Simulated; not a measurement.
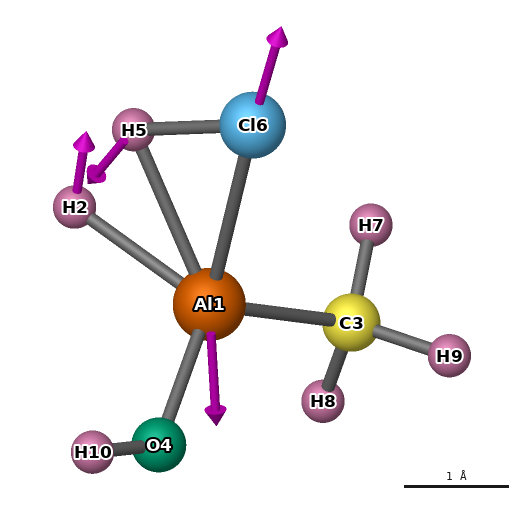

Arrows show the forces on the atoms, 0.7 Å of arrow for 1 eV/Å; forces under a tenth of the largest aren't drawn. Level of theory: PBE0-D4/def2-SVP.

Q: Which bond do the forces act along most?

A: Al1–Cl6, now 2.225 Å: the forces push its atoms apart, so a first step downhill lengthens it.

List the force components in the frame of the picture (x right, y up, z towards the viewer), in eV/Å.

```csv
atom,Fx,Fy,Fz
Al1,0.08,−1.29,−0.67
H2,0.13,0.84,0.58
C3,0.00,0.00,0.00
O4,0.00,0.00,0.00
H5,−0.51,−0.60,−0.75
Cl6,0.31,1.05,0.84
H7,0.00,0.00,0.00
H8,0.00,0.00,0.00
H9,0.00,0.00,0.00
H10,0.00,0.00,0.00
```

The PBE0-D4/def2-SVP run behind this (10 atoms in its input) took 1.8 min of wall time on 4 threads of Intel Xeon at 2.5 GHz. The host was shared with other jobs. The program was a development build.
